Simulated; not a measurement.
# Single-point calculation, with input and output: B3N2

The run: single-point calculation of B3N2 (P4/mbm, 10 atoms in the cell). Method and program: DFT PBE, scalar-relativistic, plane waves, PAW, spin-polarised.

The structure was made by swapping elements on the sites of another compound; it need not be a known phase. It belongs to a series of runs on one base structure; here: Th3Ga2 type (P4/mbm, No. 127). Figures and captions count atoms from 1; the log counts them from 0 in places.

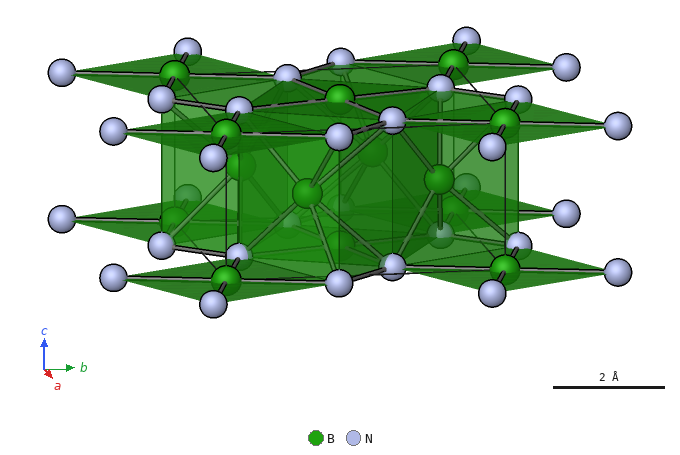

**Figure 1.** The input geometry (polyhedral view of the cell of the calculation, seen slightly off an axis; polyhedra are completed across the faces of the cell).

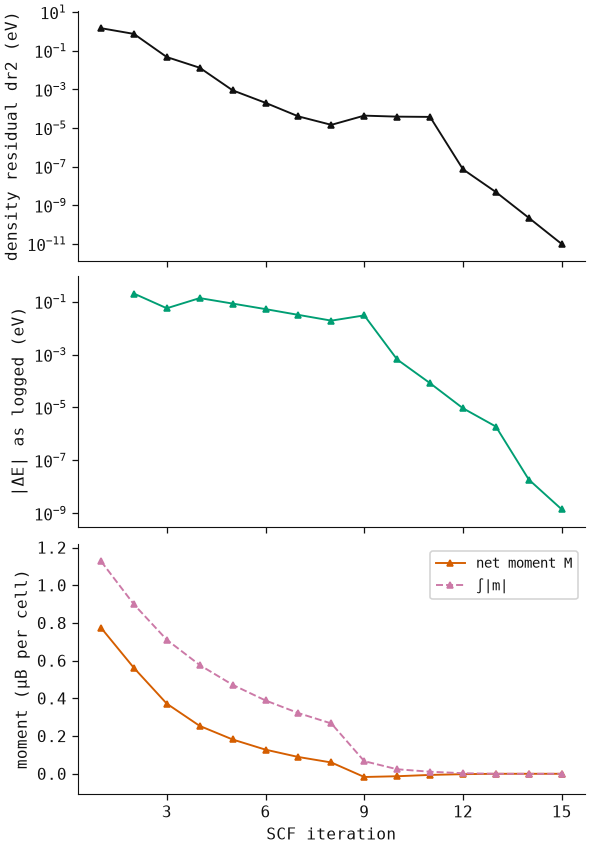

**Figure 2.** Convergence of the self-consistent field: density residual dr2, size of the energy change and magnetic moment against the SCF iteration. The residual comes down, with one marked jump up, by a factor of about 3, at step 9. The net moment goes from 0.8 to 0.0 μB per cell, and ∫|m| falls to zero.

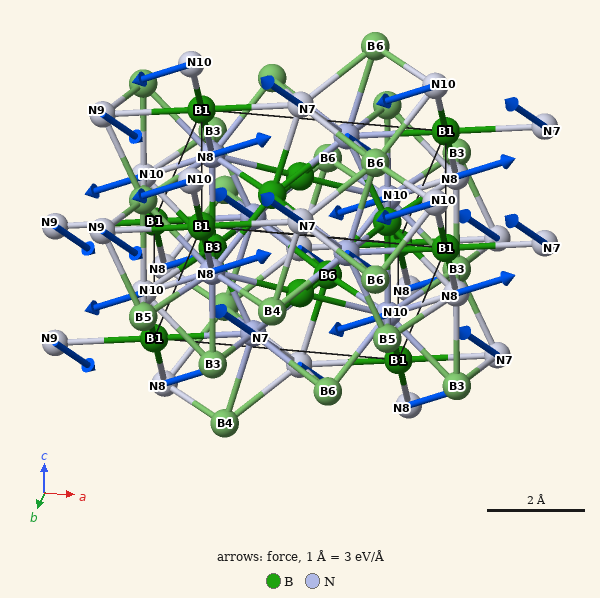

**Figure 3.** Forces on the atoms as blue arrows (ball-and-stick view of the cell of the calculation, seen at an oblique angle; neighbours outside the cell are drawn fainter; atoms are numbered from 1 in the order of the input). The largest act on all 4 N atoms (4.46 eV/Å). The geometry is not a stationary point of this energy.

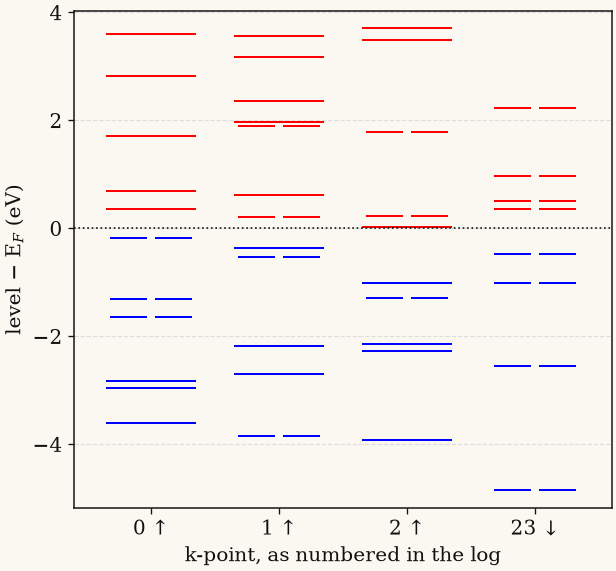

**Figure 4.** Kohn–Sham levels near the Fermi level (dotted) at the few k-points that the log prints; levels within 0.02 eV of each other stand side by side. The system is metallic on the full mesh.

The input that produced these results follows, with the program's output.

## Input
```yaml
crystal:
  lattice:
    - [5.1420074758, 0.0, 0.0]
    - [0.0, 5.1420074758, 0.0]
    - [0.0, 0.0, 2.7149799472]
  atoms:
    - { symbol: B, position: [0.0, 0.0, 0.0] }
    - { symbol: B, position: [0.5, 0.5, 0.0] }
    - { symbol: B, position: [0.1768, 0.6768, 0.5] }
    - { symbol: B, position: [0.3232, 0.1768, 0.5] }
    - { symbol: B, position: [0.8232, 0.3232, 0.5] }
    - { symbol: B, position: [0.6768, 0.8232, 0.5] }
    - { symbol: "N", position: [0.3827, 0.8827, 0.0], spin: 1.0 }
    - { symbol: "N", position: [0.1173, 0.3827, 0.0], spin: 1.0 }
    - { symbol: "N", position: [0.6173, 0.1173, 0.0], spin: 1.0 }
    - { symbol: "N", position: [0.8827, 0.6173, 0.0], spin: 1.0 }
basis:
  ecutwfc: 420
kpoints:
  mp_grid: { grid: [4, 4, 6] }
hamiltonian:
  xc: pbe
scf:
  occupations: { method: gaussian, width: 0.1 }
  lower_state_search: "off"
output:
  forces: true
  stress: true
  eigenvalues: true
  populations: true
magnetization:
  spin_polarized: true
```

Run as:
```bash
dft run input.yaml --threads 1 --pin off --max-ram 2560MiB --backend cpu --events-out ev --progress --plain --runs-dir out
```

## What the program printed
```
Engine: dft, aarch64-unknown-linux-gnu
Pseudopotentials: kind: paw
Pseudopotential: B, paw, valence charge 3, recommended cutoff 420 eV (normal), B.paw
Pseudopotential: N, paw, valence charge 5, recommended cutoff 420 eV (normal), N.paw
Functional definition: PBE
  parameter kappa = 0.804
  parameter beta = 0.06672455060314922
  exchange = pbe_x(kappa = kappa, mu = beta*pi^2/3)
  correlation = pbe_c(beta = beta)
Crystal: 10 atoms, lattice volume = 71.785 Å³
Basis set: ecut = 420 eV, 1417 PW (Γ), exchange–correlation on 72×72×40 points (8 copies of the dense FFT grid, shifted against one another)
Bands: 31, of which v1, the nominal top of the filled ones, is band 19 counted from 1 (18 counted from 0)
Symmetry: 16 space group operations
Space group: P4/mbm (ITA 127), of the structure as read, at distance tolerance 4.2e-5 Å
Magnetic group: BNS 127.387 (UNI 1047), of the structure as read, at distance tolerance 4.2e-5 Å
k-points: 24 of 96
Non-local potential: B, projectors of the file, l = 0: 2, l = 1: 2, l = 2: 1
Non-local potential: N, projectors of the file, l = 0: 2, l = 1: 2, l = 2: 1
PAW form: soft (Blöchl's): semilocal exchange-correlation on the pseudo side does not see the compensation charge
PAW one-centre angular grid: B, 110 points (default); XC on 64 Gauss nodes
PAW one-centre angular grid: N, 110 points (default); XC on 64 Gauss nodes
Initial density: superposition of atomic densities (chi_scale 0.1, normalization cell, long waves kept (reshape's long-wave potential 0.07 eV rms))
Starting moments: Σ|m| = 4 μB on 4 of 10 sites
Initial wavefunctions: pseudopotential atomic-orbital guess
Functional: x = pbe(κ = 0.804, μ = 0.2195149727645171), c = pbe(β = 0.06672455060314922)
SCF iter   1: F=—  HF=-2444.312204 eV  |F-HF|=—  |Δ(HF+E_count)|=         —  Δρ=4.91e-2 (↑4.91e-2 ↓4.45e-2)  dr2=1.46e0  dr2_m=1.17e0  M=0.775 μB ∫|m|=1.128 μB  β_m=0.30  ethr=3.10e-3  ⟨swp⟩=4.0  Hψ=5468  notcnv=0
preconditioner: auto → Kerker (q_TF=auto, 2.454 Å⁻¹)  [metal: Δε(μ)=0.004 eV  Ē_g=11.315 eV  σ=0.100 eV  W_gap=0.03  n_scr=14 (ndim 8)  ℏωp=27.0 eV  f_vac=0.000  D(μ)=3.05/eV (n_scr^D=30)]
spin=Collinear: Kerker preconditioning applied to the charge; magnetization (m = ρ↑ − ρ↓) channel mixes plain (no charge-response kernel on spin).
SCF iter   2: F=—  HF=-2444.514479 eV  |F-HF|=—  |Δ(HF+E_count)|=   2.02e-1  Δρ=3.73e-2 (↑3.73e-2 ↓3.63e-2)  dr2=7.39e-1  dr2_m=7.47e-1  M=0.562 μB ∫|m|=0.899 μB  β_m=0.30  ethr=3.10e-3  ⟨swp⟩=1.0  Hψ=1872  notcnv=0
SCF iter   3: F=—  HF=-2444.570593 eV  |F-HF|=—  |Δ(HF+E_count)|=   5.61e-2  Δρ=2.82e-2 (↑2.67e-2 ↓2.82e-2)  dr2=4.68e-2  dr2_m=4.81e-1  M=0.372 μB ∫|m|=0.711 μB  β_m=0.30  ethr=1.94e-3  ⟨swp⟩=2.3  Hψ=2258  notcnv=0  defer=10
SCF iter   4: F=—  HF=-2444.706218 eV  |F-HF|=—  |Δ(HF+E_count)|=   1.36e-1  Δρ=2.19e-2 (↑2.19e-2 ↓2.14e-2)  dr2=1.31e-2  dr2_m=3.03e-1  M=0.254 μB ∫|m|=0.577 μB  β_m=0.30  ethr=1.23e-4  ⟨swp⟩=2.0  Hψ=2006  notcnv=0  defer=192
SCF iter   5: F=—  HF=-2444.790587 eV  |F-HF|=—  |Δ(HF+E_count)|=   8.44e-2  Δρ=1.71e-2 (↑1.71e-2 ↓1.66e-2)  dr2=8.88e-4  dr2_m=1.86e-1  M=0.182 μB ∫|m|=0.472 μB  β_m=0.30  ethr=3.45e-5  ⟨swp⟩=2.0  Hψ=2065  notcnv=0  defer=194
SCF iter   6: F=—  HF=-2444.842642 eV  |F-HF|=—  |Δ(HF+E_count)|=   5.21e-2  Δρ=1.33e-2 (↑1.33e-2 ↓1.32e-2)  dr2=2.00e-4  dr2_m=1.15e-1  M=0.128 μB ∫|m|=0.389 μB  β_m=0.30  ethr=2.34e-6  ⟨swp⟩=2.0  Hψ=2244  notcnv=0  defer=201
SCF iter   7: F=—  HF=-2444.874175 eV  |F-HF|=—  |Δ(HF+E_count)|=   3.15e-2  Δρ=1.05e-2 (↑1.03e-2 ↓1.05e-2)  dr2=3.97e-5  dr2_m=7.08e-2  M=0.089 μB ∫|m|=0.322 μB  β_m=0.30  ethr=5.26e-7  ⟨swp⟩=2.1  Hψ=2326  notcnv=0  defer=198
Mixer restart at iter 7: flushing history
spin-set hold released at iteration 7 (site moments contracting): the magnetisation degrees of freedom join the quasi-Newton model from the next iteration; the mixer history was flushed
SCF iter   8: F=—  HF=-2444.893302 eV  |F-HF|=—  |Δ(HF+E_count)|=   1.91e-2  Δρ=8.18e-3 (↑8.15e-3 ↓8.18e-3)  dr2=1.45e-5  dr2_m=4.39e-2  M=0.060 μB ∫|m|=0.267 μB  β_m=0.58  ethr=1.04e-7  ⟨swp⟩=3.1  Hψ=2755  notcnv=0  defer=215
SCF iter   9: F=—  HF=-2444.923540 eV  |F-HF|=—  |Δ(HF+E_count)|=   3.02e-2  Δρ=1.13e-3 (↑8.96e-4 ↓1.13e-3)  dr2=4.35e-5  dr2_m=6.74e-4  M=-0.017 μB ∫|m|=0.067 μB  β_m=0.82  ethr=3.81e-8  ⟨swp⟩=3.9  Hψ=3482  notcnv=0  defer=215
SCF iter  10: F=—  HF=-2444.924189 eV  |F-HF|=—  |Δ(HF+E_count)|=   6.49e-4  Δρ=3.33e-4 (↑3.33e-4 ↓2.00e-4)  dr2=3.86e-5  dr2_m=4.11e-5  M=-0.013 μB ∫|m|=0.024 μB  β_m=0.91  ethr=3.81e-8  ⟨swp⟩=2.8  Hψ=2738  notcnv=0  defer=212
SCF iter  11: F=—  HF=-2444.924272 eV  |F-HF|=—  |Δ(HF+E_count)|=   8.24e-5  Δρ=1.94e-4 (↑9.54e-5 ↓1.94e-4)  dr2=3.74e-5  dr2_m=7.37e-6  M=-0.006 μB ∫|m|=0.011 μB  β_m=0.86  ethr=3.81e-8  ⟨swp⟩=2.1  Hψ=2210  notcnv=0  defer=212
SCF iter  12: F=—  HF=-2444.924281 eV  |F-HF|=—  |Δ(HF+E_count)|=   9.29e-6  Δρ=3.34e-5 (↑3.34e-5 ↓3.10e-5)  dr2=7.25e-8  dr2_m=6.68e-7  M=-0.002 μB ∫|m|=0.003 μB  β_m=0.93  ethr=3.81e-8  ⟨swp⟩=2.1  Hψ=2109  notcnv=0  defer=212
iter 13 did not close the SCF: its close was put off for a magnetic moment that had not settled (scf_convergence_deferred on its scf_iter line)
SCF iter  13: F=-2444.924283 eV  HF=-2444.924283 eV  |F-HF|=1.01e-8  |Δ(HF+E_count)|=   1.89e-6  Δρ=4.16e-6 (↑4.16e-6 ↓3.51e-6)  dr2=4.82e-9  dr2_m=8.99e-9  M=-0.000 μB ∫|m|=0.000 μB  β_m=0.96  ethr=1.91e-10  ⟨swp⟩=9.5  Hψ=6987  notcnv=0
iter 14 did not close the SCF: its close was put off for a magnetic moment that had not settled (scf_convergence_deferred on its scf_iter line)
SCF iter  14: F=-2444.924283 eV  HF=-2444.924283 eV  |F-HF|=7.84e-10  |Δ(HF+E_count)|=   1.87e-8  Δρ=1.08e-6 (↑8.90e-7 ↓1.08e-6)  dr2=2.23e-10  dr2_m=6.05e-10  M=-0.000 μB ∫|m|=0.000 μB  β_m=0.98  ethr=1.27e-11  ⟨swp⟩=1.0  Hψ=3888  notcnv=0
SCF iter  15: F=-2444.924283 eV  HF=-2444.924283 eV  |F-HF|=4.68e-11  |Δ(HF+E_count)|=   1.40e-9  Δρ=2.78e-7 (↑2.78e-7 ↓2.03e-7)  dr2=9.88e-12  dr2_m=3.68e-11  M=-0.000 μB ∫|m|=0.000 μB  ethr=1.00e-12  ⟨swp⟩=1.0  Hψ=3886  notcnv=0
WARN: the starting moments were not kept: the SCF closed with an absolute magnetisation of 1.6e-5 μB, where they sum to 4 μB in size (4 sites). That is at most 0.1 of that sum. Measured as dr2_m measures the in/out step, that magnetisation stands 1.9e-11 eV from none, at or under the dr2_threshold of 1.0e-7 eV: it is no larger than a step whose dr2_m would equal this threshold. The system may hold no moment; this SCF shows only that its start led to no more than that. To try another start: raise the starting moments (crystal.atoms[].spin, magnetization.per_species, magnetization.initial_magnetization, or on a non-collinear deck that types none of these the spinor_matrix: blocks that start its atoms; where the total moment is fixed, keep their sum and leave initial_magnetization as it is; typed ones take the place of any that the run laid by itself, positive ones on a crystal's lanthanoids without a Hubbard term where scf.initial_density.shell_occupations: [] is typed) or, if the notice of its spin-set hold's release reads "site moments contracting" or "site moments show no strong build", lengthen the hold (scf.mixing.spin_hold: { on: { confirm: 4 } }). Each may lead to a state that holds a moment. A second SCF, from the converged charge density, with the starting moments and any scf.initial_density.shell_occupations laid on it anew, would have followed, and was not run: the deck does not ask for one (magnetization.retry_lost_moments is false, the default). To let it run, set magnetization.retry_lost_moments: true and run the deck again, where that key's refused combinations let it; where memory then withholds it, that run's warning says so.
SCF 1 converged in 15 iterations: F = -2444.924283 eV  dr2 = 9.88e-12
  greatest PAW one-centre occupation: 0.838 electrons in one spin orbital (limit 2), on the N atom at site 9 (counted from 0), in its partial waves of l = 0
SCF converged after 15 iterations
Magnetization: -0.0000 μB (19.0000 up, 19.0000 down)
Absolute magnetization: 0.0000 μB (∫|ρ↑−ρ↓|, with the PAW one-centre terms)
Spin contamination: 0.0000 ħ² per cell (⟨S²⟩ above its minimum at these occupations)
Per-site moments (μB) at R_I (Å): [(1.7072902691608174e-6, 0.8490105672733815), (1.7072902691746484e-6, 0.8490105672733815), (-1.5160624912822752e-6, 0.8336825027900896), (-1.5160624912577726e-6, 0.8336825027900895), (-1.5160624912776195e-6, 0.8336825027900896), (-1.5160624912704186e-6, 0.8336825027900896), (1.108064192116303e-7, 0.7037196243781721), (1.1080641926806141e-7, 0.7037196243781721), (1.108064192354833e-7, 0.7037196243781721), (1.1080641926048778e-7, 0.7037196243781721)]
Free energy (F): -2444.924283 eV
Harris-Foulkes:  -2444.924283 eV  (|F-HF|=4.68e-11)
Internal energy: -2444.910505 eV  (E = F + TS)
E sigma→0 (E₀):  -2444.917394 eV
Entropy (-TS):   -0.013777 eV (-1.378 meV/atom)
Fermi energy:    11.188434 eV
--- Per-component energies (eV) ---
  E_band       = 115.040632
  E_kinetic    = 748.285941
  E_local      = -723.372789  (includes V_loc(G=0)·N_el)
  E_nonlocal   = 267.303027
  E_hartree    = 211.946276
  E_xc         = -419.422414
  E_vxc        = -517.134598  (∫ρ·V_xc dr)
  E_paw        = -972.485202  (= ΣΔE_a)
  E_vpaw       = -83.933865  (= ΣTr[D̂ρ^β])
  E_aug_tail   = 0.000333  (compensation charges beyond the density's cutoff)
  E_ewald      = -1557.165677
  E_smearing   = -0.013777  (= −TS)
  E_closure    = 0.000000  (closes the sum)
  Σ components = -2444.924283   (vs F -2444.924283, Δ=0.00e0)
--- Forces (eV/Å), atoms counted from 1 ---
  atom   1  B     -0.00000000     0.00000000     0.00000000
  atom   2  B     -0.00000000    -0.00000000     0.00000000
  atom   3  B      0.57957732     0.57957732     0.00000000
  atom   4  B     -0.57957732     0.57957732     0.00000000
  atom   5  B     -0.57957732    -0.57957732     0.00000000
  atom   6  B      0.57957732    -0.57957732     0.00000000
  atom   7  N     -3.15029553    -3.15029553     0.00000000
  atom   8  N      3.15029553    -3.15029553     0.00000000
  atom   9  N      3.15029553     3.15029553     0.00000000
  atom  10  N     -3.15029553     3.15029553     0.00000000
  max |Σ_I F_I| component: 4.44e-16 eV/Å
--- Stress (GPa, compression-positive) ---
        7.584662       0.000000       0.000000
        0.000000       7.584662       0.000000
        0.000000       0.000000     -30.594543
  P = ⅓ Tr σ = -5.1417 GPa (-51.417 kbar)
--- Band table (eV; the first three rows and the last of 48) ---
  k-point 0 ↑: bands = ["-9.6757", "-7.9392", "-4.7506", "-4.7506", "-0.2947", "0.6657", "1.0070", "1.0070", "1.6242", "5.5463", "7.5770", "8.2352", "8.3517", "9.5399", "9.5399", "9.8805", "9.8805", "11.0141", "11.0141", "11.5485", "11.8779", "12.9083", "14.0140", "14.7874", "15.2874", "15.6135", "15.6220", "15.6220", "15.7680", "15.7680", "15.8745"]
  k-point 1 ↑: bands = ["-9.3321", "-7.6168", "-4.4156", "-4.4156", "0.1729", "0.8820", "1.3676", "1.3676", "1.9183", "3.3700", "5.2235", "7.3330", "7.3330", "8.4830", "9.0179", "10.6668", "10.6668", "10.8174", "11.3933", "11.3933", "11.8090", "13.0819", "13.0819", "13.1663", "13.5523", "14.3551", "14.7521", "15.9246", "15.9872", "16.2627", "16.2627"]
  k-point 2 ↑: bands = ["-8.4638", "-6.8224", "-3.5737", "-3.5737", "-0.2653", "1.5413", "2.2216", "2.2938", "2.2938", "2.4424", "2.6827", "4.6025", "4.6025", "7.2707", "8.9120", "9.0506", "9.8987", "9.8987", "10.1817", "11.2164", "11.4186", "11.4186", "12.9786", "12.9786", "14.6807", "14.8921", "15.7079", "15.8287", "16.4069", "16.6405", "16.6405"]
  k-point 23 ↓: bands = ["-7.0959", "-7.0959", "-3.3439", "-3.3439", "-0.1025", "-0.1025", "1.7050", "1.7050", "3.2436", "3.2436", "3.3807", "3.3807", "6.3417", "6.3417", "8.6381", "8.6381", "10.1717", "10.1717", "10.7133", "10.7133", "11.5498", "11.5498", "11.6928", "11.6928", "12.1498", "12.1498", "13.4127", "13.4127", "16.1582", "16.1582", "17.8083"]
--- Löwdin populations: 10 sites ---
  site symbol       q [e]    m [muB]
     0      B      2.8360     0.0000
     1      B      2.8360     0.0000
     2      B      2.7874    -0.0000
     3      B      2.7874    -0.0000
     4      B      2.7874    -0.0000
     5      B      2.7874    -0.0000
     6      N      5.2408     0.0000
     7      N      5.2408     0.0000
     8      N      5.2408     0.0000
     9      N      5.2408     0.0000
  spilling = 0.005673 (of n_electrons = 38.000000)
```

## Summary

```tsv
quantity	value
outcome	converged
space group (tolerance 0.01 Å)	P4/mbm (127)
electrons treated	38
free energy	−2444.9243 eV
Fermi energy	11.188 eV
gap on the k-point mesh	none (metallic)
net moment of the cell	0.00 μB
integrated absolute moment	0.00 μB
pressure	−5.14 GPa
largest force (length of the vector)	4.455 eV/Å
hardware	1 thread of Arm Neoverse V1, 24 GiB of memory available, shared host
wall time	12 s
peak memory	0.36 GiB
```

## Notes

Warnings of the run: some starting moments were not kept.
